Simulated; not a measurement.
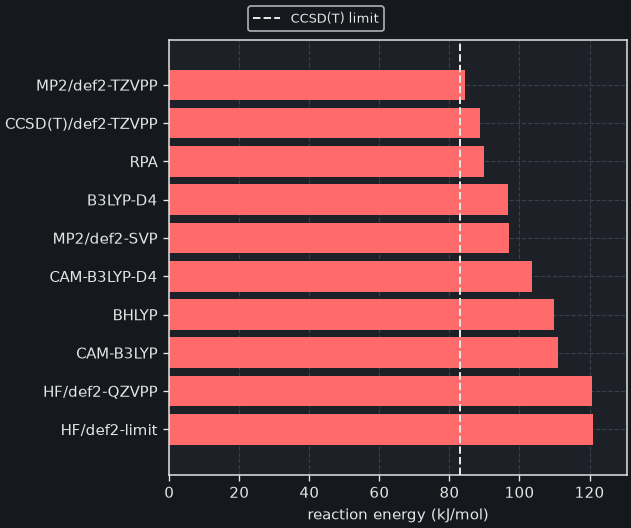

Electronic reaction energy of CH₄F₃NTi (C[NH][Ti]([F])([F])[F]) + CH₅N (CN) → C₂H₈F₂N₂Ti (C[NH][Ti]([F])([F])[NH]C) + HF (F) (SMILES in brackets) at several levels (functionals in def2-TZVPP unless a basis is named), isolated molecules at PBE0-D4 triple-zeta geometries, minima by their frequencies, no zero-point or thermal terms. The line is frozen-core CCSD(T) at the basis limit (MP2 extrapolated from triple and quadruple zeta, plus CCSD(T) less MP2 in a smaller set). RPA holds a correlation term that converges slowly with the basis, so part of the distance to the limit is basis error. No dispersion term is added to BHLYP and CAM-B3LYP. The distance of MP2/def2-TZVPP, CCSD(T)/def2-TZVPP and MP2/def2-SVP to the limit includes basis error. The limit lies 6.0 kJ/mol from CCSD(T)/def2-TZVPP, so the line itself is uncertain by a part of that.

> What range do the values span, the line included?

From 82.9 kJ/mol (CCSD(T) limit) to 121.0 kJ/mol (HF/def2-limit).

> What do zero-point energy and temperature add?

Zero-point change −8.8 kJ/mol; at 298.15 K and 1 bar the CCSD(T) limit plus thermal terms gives an enthalpy of reaction of 77.7 and a free energy of 82.9 kJ/mol (harmonic PBE0-D4 modes, ideal gas).

Caveats: no scalar relativity up to krypton; outer-core shells are correlated without core-valence functions, which makes the correlated values less sure; one conformer of each flexible molecule.
